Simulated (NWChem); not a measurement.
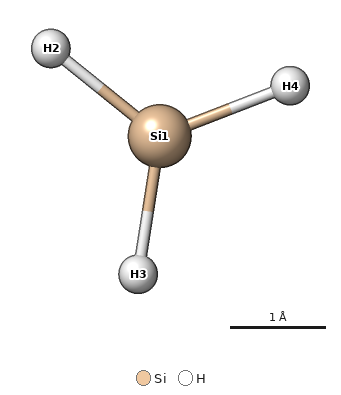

Figure 1. The structure as given in the input (ball-and-stick view, seen on its broad side; atoms are numbered from 1 in the order of the input). Bond lengths as drawn: H–Si 1.47 Å.

**Single-point calculation, with input and output: SiH$_{3}$ (charge +2) (part 1 of 2)**

The run: single-point calculation of SiH$_{3}$, charge +2, multiplicity 2. Method and program: SVWN5/6-311+G**, UKS (NWChem 7.3.0).

The run did not end well. The geometry is that of the parent species in another charge or spin state. The geometry comes from this level: PBE0-D4/def2-TZVP.

### Log
```
============================== echo of input deck ==============================
echo
start mol
memory stack 880 mb heap 220 mb global 1100 mb
charge 2

geometry units angstroms noautosym nocenter noautoz
  Si     0.000000     0.000000     0.000000
  H      0.686900     0.675400     1.113000
  H     -0.118400    -1.467200    -0.009900
  H     -0.568500     0.791700    -1.103100
end

basis spherical bse
  * library 6-311+G**
end

dft
  xc slater vwn_5
  mult 2
  grid lebedev 150 18
  convergence energy 1e-08
  maxiter 100
  mulliken
  print low
end

task dft energy
================================================================================

             Northwest Computational Chemistry Package (NWChem) 7.3.0
             --------------------------------------------------------

           Job information
           ---------------

    nwchem branch   = 7.3.0
    use scalapack   = T
    input           = mol.nw
    prefix          = mol.
    data base       = ./mol.db
    status          = startup
    nproc           =        1

           Memory information
           ------------------

    heap     =     28835840 doubles =      220.0 Mbytes
    stack    =    115343357 doubles =      880.0 Mbytes
    global   =    144179200 doubles =     1100.0 Mbytes (distinct from heap & stack)
    total    =    288358397 doubles =     2200.0 Mbytes
    verify   = yes
    hardfail = no

           Directory information
           ---------------------

  0 permanent = .
  0 scratch   = .

                                NWChem Input Module
                                -------------------

 Scaling coordinates for geometry "geometry" by  1.889725989
 (inverse scale =  0.529177249)

                             Geometry "geometry" -> ""
                             -------------------------

 Output coordinates in angstroms (scale by  1.889725989 to convert to a.u.)

  No.       Tag          Charge          X              Y              Z
 ---- ---------------- ---------- -------------- -------------- --------------
    1 Si                  14.0000     0.00000000     0.00000000     0.00000000
    2 H                    1.0000     0.68690000     0.67540000     1.11300000
    3 H                    1.0000    -0.11840000    -1.46720000    -0.00990000
    4 H                    1.0000    -0.56850000     0.79170000    -1.10310000

      Atomic Mass
      -----------

      Si                27.976930
      H                  1.007825

 Effective nuclear repulsion energy (a.u.)      15.7214512258

            Nuclear Dipole moment (a.u.)
            ----------------------------
        X                 Y               Z
 ---------------- ---------------- ----------------
     0.0000000000    -0.0001889726     0.0000000000

            XYZ format geometry
            -------------------
     4
 geometry
 Si                    0.00000000     0.00000000     0.00000000
 H                     0.68690000     0.67540000     1.11300000
 H                    -0.11840000    -1.46720000    -0.00990000
 H                    -0.56850000     0.79170000    -1.10310000

 ==============================================================================
                                internuclear distances
 ------------------------------------------------------------------------------
       center one      |      center two      | atomic units |  angstroms
 ------------------------------------------------------------------------------
    2 H                |   1 Si               |     2.78166  |     1.47199
    3 H                |   1 Si               |     2.78168  |     1.47200
    4 H                |   1 Si               |     2.78169  |     1.47201
 ------------------------------------------------------------------------------
                         number of included internuclear distances:          3
 ==============================================================================

 ==============================================================================
                                 internuclear angles
 ------------------------------------------------------------------------------
        center 1       |       center 2       |       center 3       |  degrees
 ------------------------------------------------------------------------------
    2 H                |   1 Si               |   3 H                |   120.00
    2 H                |   1 Si               |   4 H                |   120.00
    3 H                |   1 Si               |   4 H                |   120.00
 ------------------------------------------------------------------------------
                            number of included internuclear angles:          3
 ==============================================================================

 Summary of "ao basis" -> "" (spherical)
 ------------------------------------------------------------------------------
       Tag                 Description            Shells   Functions and Types
 ---------------- ------------------------------  ------  ---------------------
 *                         6-311+G**                  on all atoms

                                 NWChem DFT Module
                                 -----------------

                      Basis "ao basis" -> "ao basis" (spherical)
                      -----
  [basis functions not shown]

 Summary of "ao basis" -> "ao basis" (spherical)
 ------------------------------------------------------------------------------
       Tag                 Description            Shells   Functions and Types
 ---------------- ------------------------------  ------  ---------------------
 Si                        6-311+G**                14       30   7s6p1d
 H                         6-311+G**                 4        6   3s1p

  Caching 1-el integrals
   Time after variat. SCF:      0.1

     ---------------------------------------------
      Total Density - Mulliken Population Analysis
     ---------------------------------------------

    Atom       Charge   Shell Charges
 -----------   ------   -------------------------------------------------------
    1 Si  14    13.47   0.80  1.17  1.16  0.85  1.54  0.05  2.29  3.74  0.84  0.88  0.06  0.03  0.00  0.05
    2 H    1     0.59   0.15  0.34  0.08  0.02
    3 H    1     0.39   0.10  0.22  0.06  0.01
    4 H    1     0.56   0.14  0.32  0.07  0.02

     --------------------------------------------
      Spin Density - Mulliken Population Analysis
     --------------------------------------------

    Atom       Charge   Shell Charges
 -----------   ------   -------------------------------------------------------
    1 Si  14     0.62   0.00 -0.00  0.00 -0.00  0.00  0.00  0.02 -0.02  0.30  0.29  0.02  0.00 -0.00  0.01
    2 H    1     0.05   0.01  0.03  0.00  0.00
    3 H    1     0.25   0.07  0.15  0.02  0.01
    4 H    1     0.08   0.02  0.05  0.01  0.00
   Time prior to 1st pass:      0.1

           Memory utilization after 1st SCF pass:
           Heap Space remaining (MW):        0.00                  34
          Stack Space remaining (MW):      115.34           115342780

   convergence    iter        energy       DeltaE   RMS-Dens  Diis-err    time
 ---------------- ----- ----------------- --------- --------- ---------  ------
 d= 0,ls=0.0,diis     1   -288.4351768511 -3.04D+02  2.19D-02  6.39D+00     0.7
                                                     2.29D-02  6.28D+00
 d= 0,ls=0.0,diis     2   -288.6937781158 -2.59D-01  1.08D-02  2.06D+00     1.2
                                                     1.44D-02  2.00D+00
 d= 0,ls=0.0,diis     3   -288.9232967940 -2.30D-01  5.71D-03  6.94D-02     1.7
                                                     1.16D-02  3.68D-02
 d= 0,ls=0.0,diis     4   -288.9218629038  1.43D-03  3.04D-03  7.45D-02     2.2
                                                     8.41D-03  3.33D-02
 d= 0,ls=0.5,diis     5   -288.9669456500 -4.51D-02  7.50D-04  1.69D-02     2.8
                                                     5.23D-04  7.15D-03
  Resetting Diis
 d= 0,ls=0.5,diis     6   -288.9741369000 -7.19D-03  7.68D-04  7.15D-03     3.3
                                                     3.78D-04  2.95D-03
 d= 0,ls=0.5,diis     7   -288.9780648768 -3.93D-03  7.62D-04  2.20D-03     3.9
                                                     5.85D-04  1.21D-03
 d= 0,ls=0.5,diis     8   -288.9801790335 -2.11D-03  2.12D-04  1.45D-04     4.4
                                                     1.59D-04  1.23D-04
 d= 0,ls=0.5,diis     9   -288.9803327819 -1.54D-04  9.95D-05  1.99D-05     5.0
                                                     8.72D-05  2.86D-05
 d= 0,ls=0.5,diis    10   -288.9803735654 -4.08D-05  5.10D-05  4.86D-06     5.5
                                                     5.76D-05  1.39D-05
 d= 0,ls=0.5,diis    11   -288.9803932342 -1.97D-05  2.89D-05  1.61D-06     6.1
                                                     4.47D-05  8.29D-06
 d= 0,ls=0.5,diis    12   -288.9804055544 -1.23D-05  2.20D-05  5.12D-07     6.6
                                                     3.68D-05  5.66D-06
 d= 0,ls=0.5,diis    13   -288.9804144651 -8.91D-06  1.15D-05  2.25D-07     7.2
                                                     3.32D-05  4.61D-06
 d= 0,ls=0.5,diis    14   -288.9804221237 -7.66D-06  2.65D-05  1.53D-07     7.7
                                                     2.84D-05  3.72D-06
 d= 0,ls=0.5,diis    15   -288.9804277685 -5.64D-06  2.34D-05  5.22D-07     8.3
                                                     2.50D-05  4.08D-06
 d= 0,ls=0.5,diis    16   -288.9804322427 -4.47D-06  1.32D-05  1.45D-06     8.8
                                                     2.37D-05  4.61D-06
 d= 0,ls=0.5,diis    17   -288.9804370626 -4.82D-06  1.05D-05  1.38D-06     9.4
                                                     2.30D-05  4.42D-06
 d= 0,ls=0.5,diis    18   -288.9804417899 -4.73D-06  4.93D-05  1.22D-06     9.9
                                                     2.13D-05  4.13D-06
 d= 0,ls=0.5,diis    19   -288.9804381611  3.63D-06  2.92D-05  1.08D-05    10.5
                                                     1.52D-05  9.50D-06
 d= 0,ls=0.5,diis    20   -288.9804352329  2.93D-06  1.54D-05  1.74D-05    11.0
                                                     1.25D-05  1.29D-05
 d= 0,ls=0.5,diis    21   -288.9804352787 -4.58D-08  3.11D-05  1.94D-05    11.6
                                                     1.29D-05  1.41D-05
 d= 0,ls=0.5,diis    22   -288.9804268027  8.48D-06  1.45D-05  3.32D-05    12.1
                                                     8.02D-06  2.08D-05
 d= 0,ls=0.5,diis    23   -288.9804242283  2.57D-06  2.17D-05  3.71D-05    12.6
                                                     1.47D-05  2.28D-05
 d= 0,ls=0.5,diis    24   -288.9804362487 -1.20D-05  3.97D-06  2.19D-05    13.2
                                                     1.17D-05  1.57D-05
 d= 0,ls=0.5,diis    25   -288.9804410047 -4.76D-06  1.85D-06  1.90D-05    13.7
                                                     1.18D-05  1.40D-05
 d= 0,ls=0.5,diis    26   -288.9804451252 -4.12D-06  1.32D-05  1.66D-05    14.3
                                                     9.72D-06  1.26D-05
 d= 0,ls=0.5,diis    27   -288.9804439411  1.18D-06  4.84D-05  2.10D-05    14.8
                                                     1.82D-05  1.47D-05
 d= 0,ls=0.5,diis    28   -288.9804247250  1.92D-05  1.63D-05  4.96D-05    15.4
                                                     6.53D-06  2.81D-05
 d= 0,ls=0.5,diis    29   -288.9804184265  6.30D-06  9.85D-06  5.60D-05    15.9
```

Time and hardware: the NWChem run behind this (4 atoms in its input) lasted 56 s of wall time on one thread of Intel Xeon Platinum 8488C (Sapphire Rapids). Command: `nwchem mol.nw > mol.out`. The host was shared with other jobs.
